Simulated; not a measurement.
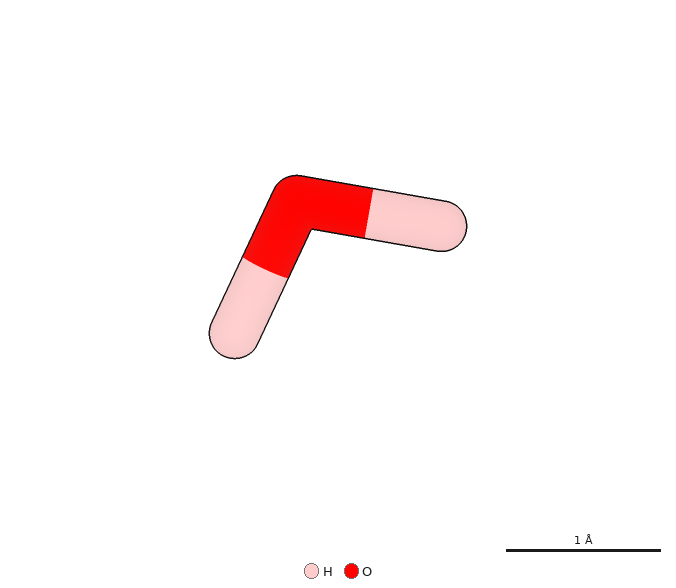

The picture shows a molecular structure as a stick model.

What does the picture show?

Formula H2O. The point group is C2v. Coordination: 1 O bent.

More results for the same structure follow; atom numbers are the same in all pictures, views and colours differ. Computed geometry: PBE0-D4/def2-TZVP optimisation.

Charges

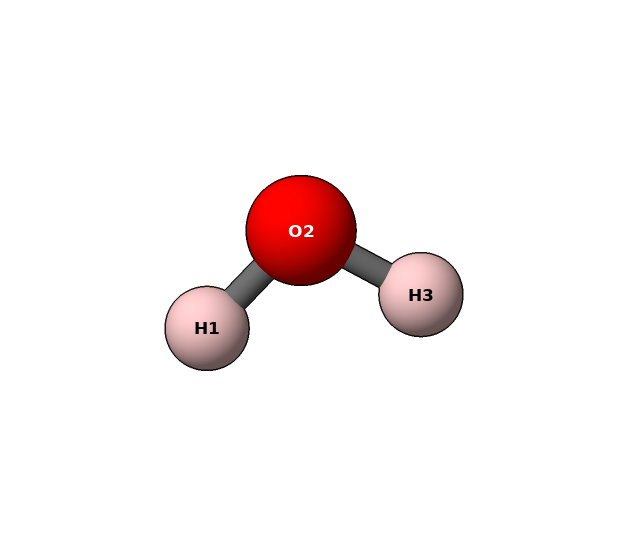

The questions are on Mulliken charges. Level of theory: RKS PBE0-D4/def2-TZVP.

List the Mulliken charges.

```
atom  value (e)
  H1       0.32
  O2      −0.65
  H3       0.32
```

Electronic properties

Method: RKS PBE0-D4/def2-TZVPP.

What does the calculation give?

- HOMO energy (Kohn–Sham orbital): −8.90 eV
- LUMO energy (Kohn–Sham orbital): 0.85 eV
- HOMO–LUMO gap: 9.75 eV

Vibrations

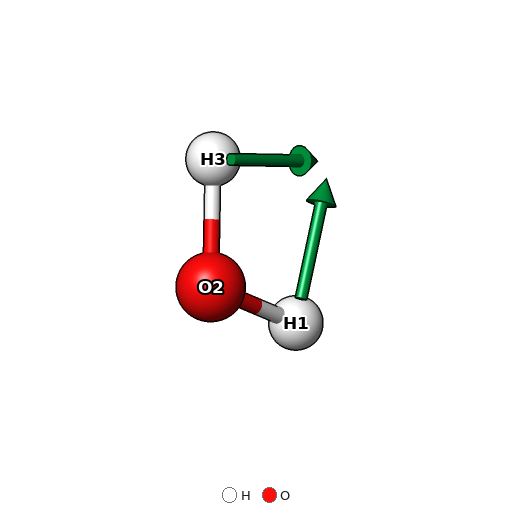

The arrows show one normal mode. Harmonic vibrations computed with RKS PBE0-D4/def2-TZVP at a stationary point of the same level.

What kind of motion is it?

Answer. Mostly H–O–H bending.

Estimate its harmonic wavenumber.

Answer. 1623 cm⁻¹; it is mode 1 of 3 counted from the lowest.

Dipole moment

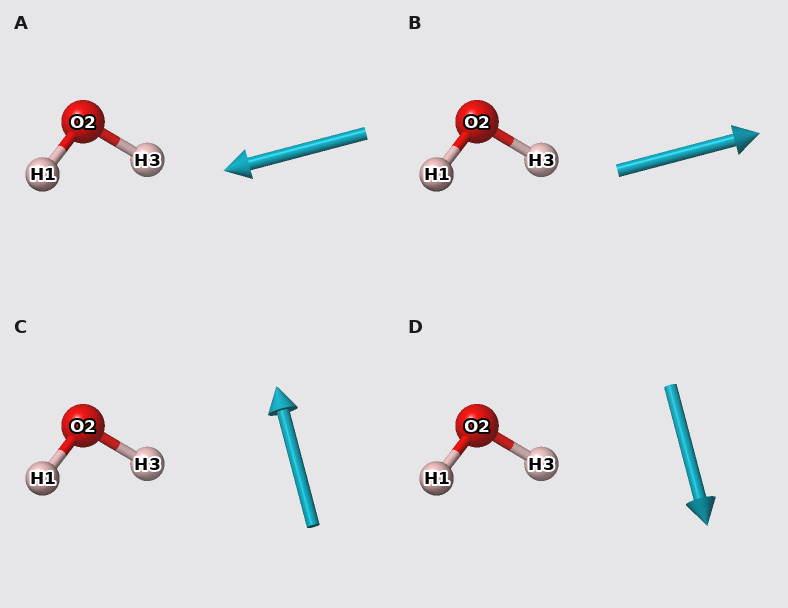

The same molecule four times, each with an arrow. Properties computed with RKS PBE0-D4/def2-TZVP.

Which arrow points along the dipole moment, from the negative to the positive end?

Answer. D. The dipole moment is 2.07 D; it points from the side of O2 to the side of H1, H3 (the outermost atoms at the two ends).

Mulliken values depend strongly on the basis set and can even reverse the polarity of a bond.

Wall-clock times with 3 atoms in the input: PBE0-D4/def2-TZVPP, 0.3 s; PBE0-D4/def2-TZVP vibrational analysis, 1.6 s; PBE0-D4/def2-TZVP relaxation, 1.6 s. They ran on 4 threads of Intel Xeon at 2.5 GHz. Launch command: `dft run in.yaml --threads 4 --pin off --events-out ev --progress --plain --max-ram 9574MiB`. Each time covers all that its run computed. The hosts were shared, and the program was a development build.
